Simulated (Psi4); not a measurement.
# BH3O2: geometry relaxation (part 1 of 2)

- system: BH3O2
- method: BLYP/def2-SVP, RKS, dispersion D3(BJ) (Psi4 1.11)

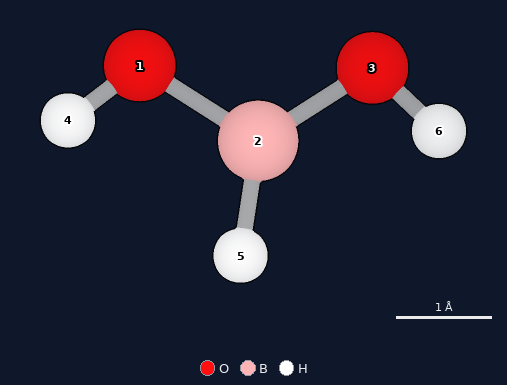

**Figure 1.** The structure as given in the input (ball-and-stick view, seen on its broad side; atoms are numbered from 1 in the order of the input). Bond lengths as drawn: B–H 1.23 Å, B–O 1.44 to 1.48 Å and H–O 0.97 Å.

**Results in brief**

| quantity | value |
| --- | --- |
| outcome | converged |
| total energy | −177.028231 hartree |
| dispersion energy | −0.004531 hartree |
| basis functions | 57 |
| HOMO | −7.09 eV |
| LUMO | 0.39 eV |
| dipole moment | 2.03 D |
| hardware | 1 thread of AMD EPYC (Zen 3), 128 GiB of memory available, shared host |
| wall time | 1.7 min |
| peak memory | 0.88 GiB |

**The input (bh3o2_ase.py)**
```python
import numpy as np
from ase.calculators.psi4 import Psi4
from ase.io import read
from ase.optimize import BFGSLineSearch

atoms = read('bh3o2.sdf')
calc = Psi4(atoms=atoms, method='blyp-d3bj2b', basis='def2-SVP', memory='1600MB', num_threads=1, charge=0, multiplicity=1, label='psi4-calc')
atoms.calc = calc

opt = BFGSLineSearch(atoms)
done = opt.run(fmax=0.05, steps=60)
print('converged:', done)
for s, p in zip(atoms.symbols, atoms.positions):
    print(f'{s:2s} {p[0]:12.6f} {p[1]:12.6f} {p[2]:12.6f}')
```

**File bh3o2.sdf**
```

     RDKit          3D

  6  5  0  0  0  0  0  0  0  0999 V2000
   -1.2266   -0.5415   -0.2279 O   0  0  0  0  0  0  0  0  0  0  0  0
    0.1206    0.0337   -0.0091 B   0  0  0  0  0  0  0  0  0  0  0  0
    0.5873   -0.0569    1.3469 O   0  0  0  0  0  0  0  0  0  0  0  0
   -1.4440   -0.4840   -1.1676 H   0  0  0  0  0  0  0  0  0  0  0  0
    0.5817    0.6080   -0.9896 H   0  0  0  0  0  0  0  0  0  0  0  0
    1.4694    0.3493    1.3022 H   0  0  0  0  0  0  0  0  0  0  0  0
  2  1  1  0
  3  2  1  0
  4  1  1  0
  5  2  1  0
  6  3  1  0
M  END
$$$$
```

Command:
```bash
python bh3o2_ase.py
```

**What the program printed**
```
gradient() will perform analytic gradient computation.

   => Loading Basis Set <=

    Name: DEF2-SVP
    Role: ORBITAL
    Keyword: BASIS

   => BLYP-D3(BJ): Empirical Dispersion <=

        s6 =       1.000000
        s8 =       2.699600
        a1 =       0.429800
        a2 =       4.235900

         ---------------------------------------------------------
                                   SCF
                              RKS Reference
                        1 Threads,   1525 MiB Core
         ---------------------------------------------------------

  ==> Geometry <==

    Molecular point group: c1
    Full point group: C1

    Geometry (in Angstrom), charge = 0, multiplicity = 1:

       Center              X                  Y                   Z               Mass
    ------------   -----------------  -----------------  -----------------  -----------------
         O           -0.988977796278    -0.360823794594    -0.550643408917    15.994914619570
         B            0.232977051832     0.225238975622    -0.355857357283    11.009305360000
         O            0.755251309744     0.138242128734     0.906529679498    15.994914619570
         H           -1.295445288137    -0.279307260100    -1.469987992714     1.007825032230
         H            0.829715403166     0.792208443317    -1.258714946696     1.007825032230
         H            1.630138044542     0.559159983315     0.967853442192     1.007825032230

  Running in c1 symmetry.

  Rotational constants: A =      2.23507  B =      0.33076  C =      0.28812 [cm^-1]
  Rotational constants: A =  67005.85117  B =   9915.82324  C =   8637.76474 [MHz]
  Nuclear repulsion =   66.046227776618267

  Charge       = 0
  Multiplicity = 1
  Electrons    = 24
  Nalpha       = 12
  Nbeta        = 12

  ==> Algorithm <==

  SCF Algorithm Type is DF.
  DIIS enabled.
  MOM disabled.
  Fractional occupation disabled.
  Guess Type is SAD.
  Energy threshold   = 1.00e-08
  Density threshold  = 1.00e-08
  Integral threshold = 1.00e-12

  ==> Primary Basis <==

  Basis Set: DEF2-SVP
    Blend: DEF2-SVP
    Number of shells: 27
    Number of basis functions: 57
    Number of Cartesian functions: 60
    Spherical Harmonics?: true
    Max angular momentum: 2

  ==> DFT Potential <==

   => LibXC <=

    Version 7.1.2

   => Composite Functional: BLYP-D3BJ2B <=

    BLYP GGA Exchange-Correlation Functional

    Deriv               =              1
    GGA                 =           TRUE
    Meta                =          FALSE

    Exchange Hybrid     =          FALSE
    MP2 Hybrid          =          FALSE

   => Exchange Functionals <=

    1.0000     XC_GGA_X_B88

   => Correlation Functionals <=

    1.0000     XC_GGA_C_LYP

   => LibXC Density Thresholds  <==

    XC_GGA_C_LYP:  1.00E-14
    XC_GGA_X_B88:  1.00E-15

   => Molecular Quadrature <=

    Radial Scheme          =       TREUTLER
    Pruning Scheme         =           NONE
    Nuclear Scheme         =       TREUTLER

    Blocking Scheme        =         OCTREE
    BS radius alpha        =              1
    Pruning alpha          =              1
    Radial Points          =             75
    Spherical Points       =            302
    Total Points           =         130652
    Total Blocks           =           1041
    Max Points             =            255
    Max Functions          =             57
    Weights Tolerance      =       1.00E-15

   => Loading Basis Set <=

    Name: (DEF2-SVP AUX)
    Role: JKFIT
    Keyword: DF_BASIS_SCF

  ==> Integral Setup <==

  DFHelper Memory: AOs need 0.008 GiB; user supplied 0.930 GiB.
  SCF_SUBTYPE=INCORE selected. In-core MEM_DF algorithm will be used.
  Using in-core AOs.

  ==> MemDFJK: Density-Fitted J/K Matrices <==

    J tasked:                   Yes
    K tasked:                    No
    wK tasked:                   No
    Memory [MiB]:               951
    Algorithm:                 Core
    Schwarz Cutoff:           1E-12
    Mask sparsity (%):       0.0616
    Fitting Condition:        1E-10

   => Auxiliary Basis Set <=

  Basis Set: (DEF2-SVP AUX)
    Blend: DEF2-UNIVERSAL-JKFIT
    Number of shells: 93
    Number of basis functions: 283
    Number of Cartesian functions: 335
    Spherical Harmonics?: true
    Max angular momentum: 4

  Cached 100.0% of DFT collocation blocks in 0.188 [GiB].

  Minimum eigenvalue in the overlap matrix is 1.7587868174E-02.
  Reciprocal condition number of the overlap matrix is 3.9229251744E-03.
    Using symmetric orthogonalization.

  ==> Pre-Iterations <==

  SCF Guess: Superposition of Atomic Densities via on-the-fly atomic UHF (no occupation information).

   -------------------------
    Irrep   Nso     Nmo
   -------------------------
     A         57      57
   -------------------------
    Total      57      57
   -------------------------

  ==> Iterations <==

                           Total Energy        Delta E     RMS |[F,P]|

   @DF-RKS iter SAD:  -176.50804556076366   -1.76508e+02   0.00000e+00
   @DF-RKS iter   1:  -176.68917556308048   -1.81130e-01   1.62829e-02 DIIS/ADIIS
   @DF-RKS iter   2:  -175.72283416501710    9.66341e-01   3.12601e-02 DIIS/ADIIS
   @DF-RKS iter   3:  -177.01985632083972   -1.29702e+00   2.16103e-03 DIIS/ADIIS
   @DF-RKS iter   4:  -177.02691658887034   -7.06027e-03   8.80936e-04 DIIS/ADIIS
   @DF-RKS iter   5:  -177.02819588344840   -1.27929e-03   1.42494e-04 DIIS/ADIIS
   @DF-RKS iter   6:  -177.02822963058361   -3.37471e-05   2.71243e-05 DIIS
   @DF-RKS iter   7:  -177.02823038056798   -7.49984e-07   1.14616e-05 DIIS
   @DF-RKS iter   8:  -177.02823053443763   -1.53870e-07   2.90746e-06 DIIS
   @DF-RKS iter   9:  -177.02823054493012   -1.04925e-08   2.04336e-07 DIIS
   @DF-RKS iter  10:  -177.02823054500038   -7.02585e-11   2.23368e-08 DIIS
   @DF-RKS iter  11:  -177.02823054500155   -1.16529e-12   2.03440e-09 DIIS
  Energy and wave function converged.

  ==> Post-Iterations <==

   Electrons on quadrature grid:
      Ntotal   =   23.9999822991 ; deviation = -1.770e-05

    Orbital Energies [Eh]
    ---------------------

    Doubly Occupied:

       1A    -18.789581     2A    -18.789517     3A     -6.574982
       4A     -0.917418     5A     -0.893594     6A     -0.515873
       7A     -0.428348     8A     -0.395543     9A     -0.324019
      10A     -0.322093    11A     -0.263166    12A     -0.260548

    Virtual:

      13A      0.014334    14A      0.025327    15A      0.041385
      16A      0.118706    17A      0.187587    18A      0.205790
      19A      0.252548    20A      0.272545    21A      0.427422
      22A      0.454123    23A      0.514355    24A      0.574337
      25A      0.625595    26A      0.876502    27A      0.879120
      28A      0.882771    29A      0.895738    30A      1.015986
      31A      1.073718    32A      1.085366    33A      1.127860
      34A      1.200680    35A      1.214702    36A      1.324687
      37A      1.390564    38A      1.407508    39A      1.431503
      40A      1.438065    41A      1.559253    42A      1.732849
      43A      1.775216    44A      2.038027    45A      2.122862
      46A      2.131468    47A      2.441331    48A      2.682160
      49A      2.843461    50A      2.891643    51A      2.897108
      52A      2.943628    53A      3.157178    54A      3.209764
      55A      3.218249    56A      3.604423    57A      3.708889

    Final Occupation by Irrep:
              A
    DOCC [    12 ]
    NA   [    12 ]
    NB   [    12 ]

  @DF-RKS Final Energy:  -177.02823054500155

   => Energetics <=

    Nuclear Repulsion Energy =             66.0462277766182666
    One-Electron Energy =                -373.1261773047652923
    Two-Electron Energy =                 152.4042614108369094
    DFT Exchange-Correlation Energy =     -22.3480110924203714
    Empirical Dispersion Energy =          -0.0045313352710507
    VV10 Nonlocal Energy =                  0.0000000000000000
    Total Energy =                       -177.0282305450015485

Computation Completed

Properties will be evaluated at   0.000000,   0.000000,   0.000000 [a0]

Properties computed using the SCF density matrix

 Multipole Moments:

 ------------------------------------------------------------------------------------
     Multipole            Electronic (a.u.)      Nuclear  (a.u.)        Total (a.u.)
 ------------------------------------------------------------------------------------

 L = 1.  Multiply by 2.5417464519 to convert [e a0] to [Debye]
 Dipole X            :         -0.4749897            0.8682942            0.3933046
 Dipole Y            :         -0.4352394            0.7891548            0.3539154
 Dipole Z            :          0.7117585           -1.3096674           -0.5979089
 Magnitude           :                                                    0.7983982

 ------------------------------------------------------------------------------------

	total time  =          4 seconds =       0.07 minutes

         ------------------------------------------------------------
                                   SCF GRAD
         ------------------------------------------------------------

  ==> Geometry <==

    Molecular point group: c1
    Full point group: C1

    Geometry (in Angstrom), charge = 0, multiplicity = 1:

       Center              X                  Y                   Z               Mass
    ------------   -----------------  -----------------  -----------------  -----------------
         O           -0.988977796278    -0.360823794594    -0.550643408917    15.994914619570
         B            0.232977051832     0.225238975622    -0.355857357283    11.009305360000
         O            0.755251309744     0.138242128734     0.906529679498    15.994914619570
         H           -1.295445288137    -0.279307260100    -1.469987992714     1.007825032230
         H            0.829715403166     0.792208443317    -1.258714946696     1.007825032230
         H            1.630138044542     0.559159983315     0.967853442192     1.007825032230

  Nuclear repulsion =   66.046227776618267

  ==> Basis Set <==

  Basis Set: DEF2-SVP
    Blend: DEF2-SVP
    Number of shells: 27
    Number of basis functions: 57
    Number of Cartesian functions: 60
    Spherical Harmonics?: true
    Max angular momentum: 2

  ==> DFJKGrad: Density-Fitted SCF Gradients <==

    Gradient:                    1
    J tasked:                  Yes
    K tasked:                   No
    wK tasked:                  No
    Integrals threads:           1
    Memory [MiB]:             1144
    Schwarz Cutoff:          1E-12
    Fitting Condition:       1E-10

   => Auxiliary Basis Set <=

  Basis Set: (DEF2-SVP AUX)
    Blend: DEF2-UNIVERSAL-JKFIT
    Number of shells: 93
    Number of basis functions: 283
    Number of Cartesian functions: 335
    Spherical Harmonics?: true
    Max angular momentum: 4

  ==> DFT Potential <==

   => LibXC <=

    Version 7.1.2

   => Composite Functional: BLYP-D3BJ2B <=

    BLYP GGA Exchange-Correlation Functional

    Deriv               =              1
    GGA                 =           TRUE
    Meta                =          FALSE

    Exchange Hybrid     =          FALSE
    MP2 Hybrid          =          FALSE

   => Exchange Functionals <=

    1.0000     XC_GGA_X_B88

   => Correlation Functionals <=

    1.0000     XC_GGA_C_LYP

   => LibXC Density Thresholds  <==

    XC_GGA_C_LYP:  1.00E-14
    XC_GGA_X_B88:  1.00E-15

   => Molecular Quadrature <=

    Radial Scheme          =       TREUTLER
    Pruning Scheme         =           NONE
    Nuclear Scheme         =       TREUTLER

    Blocking Scheme        =         OCTREE
    BS radius alpha        =              1
    Pruning alpha          =              1
    Radial Points          =             75
    Spherical Points       =            302
    Total Points           =         130652
    Total Blocks           =           1041
    Max Points             =            255
    Max Functions          =             57
    Weights Tolerance      =       1.00E-15

  -Total Gradient:
     Atom            X                  Y                   Z
    ------   -----------------  -----------------  -----------------
       1       -0.000453387708    -0.000040942294    -0.000322273525
       2        0.000283752466     0.000780119239    -0.000284527287
       3        0.000000727849     0.000058308953     0.000231618012
       4        0.000117996854    -0.000406938149     0.000219724599
       5        0.000027715228    -0.000065157927     0.000423227209
       6        0.000053323224    -0.000302549001    -0.000306321168

	total time  =          1 seconds =       0.02 minutes
```
